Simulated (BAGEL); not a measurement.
**C2H4N2 (SMILES N=C=CN): HF/STO-3G (density fitting with qzvpp-jkfit)**

What is the vertical singlet–triplet gap of C2H4N2 at HF/STO-3G (density fitting with qzvpp-jkfit)? 

Program for the calculation: BAGEL 1.2.2.

15 further runs of the same task are left out: 15 set aside as unsound or not needed.

### 1 Starting point

C2H4N2: 8 atoms, total charge 0, spin state singlet. SMILES: `N=C=CN`. Geometry: relaxed at PBE0-D4/def2-TZVP. This is one conformer, not always the lowest.

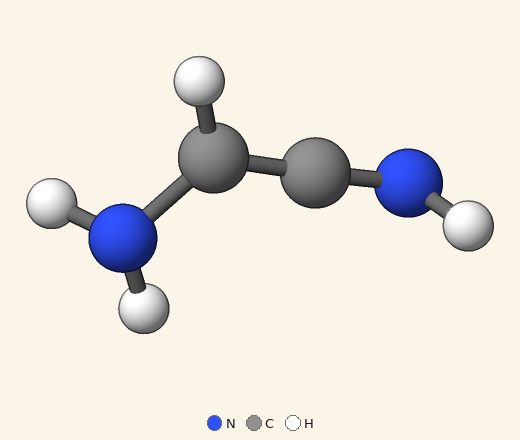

The structure, seen from a chosen angle (nitrogen blue, carbon grey, hydrogen white).

### 2 A single-point energy at HF/STO-3G (density fitting with qzvpp-jkfit)

Contents of input.json:

```json
{ "bagel": [

{
  "title": "molecule",
  "basis": "sto-3g",
  "df_basis": "qzvpp-jkfit",
  "angstrom": true,
  "geometry": [
    { "atom": "N", "xyz": [      -0.901600,       1.847800,      -0.417500 ] },
    { "atom": "C", "xyz": [      -0.177400,       0.906900,      -0.109500 ] },
    { "atom": "C", "xyz": [       0.558300,      -0.092300,       0.307500 ] },
    { "atom": "N", "xyz": [       0.262900,      -1.466300,       0.121900 ] },
    { "atom": "H", "xyz": [      -0.790100,       2.167300,      -1.381900 ] },
    { "atom": "H", "xyz": [       1.522400,       0.139900,       0.745700 ] },
    { "atom": "H", "xyz": [       0.249700,      -1.959800,       1.006200 ] },
    { "atom": "H", "xyz": [      -0.632100,      -1.600600,      -0.328200 ] }
  ]
},

{ "title": "hf" },

{ "title": "print", "file": "orbitals.molden", "orbitals": true }

]}
```

Run with:

```sh
$ BAGEL_NUM_THREADS=1 BAGEL input.json > input.out
```

Output:

```text
* using 1 threads per process

  ===============================================================
  ===============================================================

  *** Geometry ***

  { "atom" : "N", "xyz" : [     -1.703777,      3.491836,     -0.788961 ] },
  { "atom" : "C", "xyz" : [     -0.335237,      1.713793,     -0.206925 ] },
  { "atom" : "C", "xyz" : [      1.055034,     -0.174422,      0.581091 ] },
  { "atom" : "N", "xyz" : [      0.496809,     -2.770905,      0.230358 ] },
  { "atom" : "H", "xyz" : [     -1.493073,      4.095603,     -2.611413 ] },
  { "atom" : "H", "xyz" : [      2.876919,      0.264373,      1.409169 ] },
  { "atom" : "H", "xyz" : [      0.471865,     -3.703485,      1.901442 ] },
  { "atom" : "H", "xyz" : [     -1.194496,     -3.024696,     -0.620208 ] },

  Number of auxiliary basis functions:      376

  Since a DF basis is specified, we compute 2- and 3-index integrals:
    o Being stored without compression. Storage requirement is 0.002 GB

  Number of basis functions:       24
  Number of electrons      :       30

    * METHOD: MOLECULE                             0.10

  *** RHF ***

  === Nuclear Repulsion ===
   103.9613917424

      * DIIS with orbital gradients will be used.

  === RHF iteration (sto-3g) ===
      0       -184.43960118          0.01590619           0.01
      1       -184.47595373          0.00888198           0.01
      2       -184.48733125          0.00166673           0.01
      3       -184.48825897          0.00048284           0.01
      4       -184.48835713          0.00020632           0.01
      5       -184.48837764          0.00005279           0.01
      6       -184.48837859          0.00001989           0.01
      7       -184.48837872          0.00000750           0.01
      8       -184.48837876          0.00000255           0.01
      9       -184.48837876          0.00000137           0.01
     10       -184.48837876          0.00000070           0.01
     11       -184.48837876          0.00000014           0.01
     12       -184.48837876          0.00000005           0.01
     13       -184.48837876          0.00000002           0.01
     14       -184.48837876          0.00000001           0.01
    * SCF iteration converged.

    * Permanent dipole moment:
           (   -0.006012,     0.217327,     0.112115) a.u.

    * METHOD: HF                                   0.15

    * METHOD: PRINT                                0.00

  ===============================================================
```

Run time: 2.2 s. Hardware: 1 thread of AMD EPYC 7R13 (Zen 3), shared host; peak memory 0.08 GiB.

### 3 The triplet at the same level

Contents of calc.json:

```json
{ "bagel" : [

{
  "title" : "molecule",
  "basis" : "sto-3g",
  "df_basis" : "qzvpp-jkfit",
  "angstrom" : "true",
  "geometry" : [
    { "atom" : "N", "xyz" : [      -0.901600,       1.847800,      -0.417500 ] },
    { "atom" : "C", "xyz" : [      -0.177400,       0.906900,      -0.109500 ] },
    { "atom" : "C", "xyz" : [       0.558300,      -0.092300,       0.307500 ] },
    { "atom" : "N", "xyz" : [       0.262900,      -1.466300,       0.121900 ] },
    { "atom" : "H", "xyz" : [      -0.790100,       2.167300,      -1.381900 ] },
    { "atom" : "H", "xyz" : [       1.522400,       0.139900,       0.745700 ] },
    { "atom" : "H", "xyz" : [       0.249700,      -1.959800,       1.006200 ] },
    { "atom" : "H", "xyz" : [      -0.632100,      -1.600600,      -0.328200 ] }
  ]
},

{ "title" : "uhf", "nopen" : 2 },

{ "title" : "print", "file" : "orbitals.molden", "orbitals" : "true" }

]}
```

Run with:

```sh
$ BAGEL_NUM_THREADS=1 BAGEL calc.json > calc.out
```

Output:

```text
* using 1 threads per process

  ===============================================================
  ===============================================================

  *** Geometry ***

  { "atom" : "N", "xyz" : [     -1.703777,      3.491836,     -0.788961 ] },
  { "atom" : "C", "xyz" : [     -0.335237,      1.713793,     -0.206925 ] },
  { "atom" : "C", "xyz" : [      1.055034,     -0.174422,      0.581091 ] },
  { "atom" : "N", "xyz" : [      0.496809,     -2.770905,      0.230358 ] },
  { "atom" : "H", "xyz" : [     -1.493073,      4.095603,     -2.611413 ] },
  { "atom" : "H", "xyz" : [      2.876919,      0.264373,      1.409169 ] },
  { "atom" : "H", "xyz" : [      0.471865,     -3.703485,      1.901442 ] },
  { "atom" : "H", "xyz" : [     -1.194496,     -3.024696,     -0.620208 ] },

  Number of auxiliary basis functions:      376

  Since a DF basis is specified, we compute 2- and 3-index integrals:
    o Being stored without compression. Storage requirement is 0.002 GB

  Number of basis functions:       24
  Number of electrons      :       30

    * METHOD: MOLECULE                             0.09

  *** Open-shell HF ***

  === Nuclear Repulsion ===
   103.9613917424

      * DIIS with orbital gradients will be used.

  === UHF iteration (sto-3g) ===
      0       -184.26298816          0.03562042           0.02
      1       -184.33095972          0.01957297           0.01
      2       -184.34977026          0.00988458           0.02
      3       -184.35638843          0.00235846           0.02
      4       -184.35907898          0.00138718           0.02
      5       -184.36031474          0.00084149           0.03
      6       -184.36088882          0.00057094           0.02
      7       -184.36108857          0.00049326           0.02
      8       -184.36143414          0.00036400           0.02
      9       -184.36163461          0.00023527           0.02
     10       -184.36172201          0.00010813           0.02
     11       -184.36172694          0.00005395           0.02
     12       -184.36172808          0.00003821           0.02
     13       -184.36172876          0.00003186           0.02
     14       -184.36172963          0.00002611           0.02
     15       -184.36173033          0.00002023           0.03
     16       -184.36173074          0.00001704           0.02
     17       -184.36173090          0.00001558           0.02
     18       -184.36173131          0.00001121           0.02
     19       -184.36173160          0.00000715           0.02
     20       -184.36173168          0.00000618           0.03
     21       -184.36173173          0.00000537           0.02
     22       -184.36173177          0.00000455           0.02
     23       -184.36173182          0.00000339           0.02
     24       -184.36173185          0.00000215           0.02
     25       -184.36173185          0.00000178           0.03
     26       -184.36173186          0.00000159           0.02
     27       -184.36173186          0.00000124           0.02
     28       -184.36173186          0.00000084           0.02
     29       -184.36173186          0.00000050           0.02
     30       -184.36173186          0.00000034           0.02
     31       -184.36173186          0.00000028           0.02
     32       -184.36173186          0.00000024           0.02
     33       -184.36173187          0.00000021           0.02
     34       -184.36173187          0.00000018           0.03
     35       -184.36173187          0.00000013           0.02
     36       -184.36173187          0.00000010           0.02
     37       -184.36173187          0.00000007           0.02
     38       -184.36173187          0.00000004           0.02
     39       -184.36173187          0.00000003           0.01
     40       -184.36173187          0.00000002           0.01
     41       -184.36173187          0.00000002           0.02
     42       -184.36173187          0.00000001           0.01
     43       -184.36173187          0.00000001           0.01
    * SCF iteration converged.

    * S^2 (UHF) is 2.0940

    * Permanent dipole moment:
           (    0.061887,     0.359061,    -0.018132) a.u.

    * METHOD: UHF                                  0.92

    * METHOD: PRINT                                0.00

  ===============================================================
```

Run time: 2.9 s. Hardware: 1 thread of AMD EPYC 7R13 (Zen 3), shared host; peak memory 0.08 GiB.

### 4 Summary of results

Level: HF/STO-3G (density fitting with qzvpp-jkfit).

| quantity | value |
| --- | --- |
| singlet: total energy | -184.48838 Eh |
| singlet: dipole moment | 0.62 D |
| singlet: HOMO energy | -6.46 eV |
| singlet: LUMO energy | 7.93 eV |
| singlet: HOMO–LUMO gap | 14.38 eV |
| triplet: total energy | -184.36173 Eh |
| triplet: dipole moment | 0.93 D |
| triplet: ⟨S²⟩ | 2.094 |
| vertical energy of the triplet above the singlet | 3.446 eV |

What this shows: At this shape the triplet lies 3.45 eV (79 kcal/mol) above the singlet. In a minimal basis such a difference can be off by several eV, whatever the method.
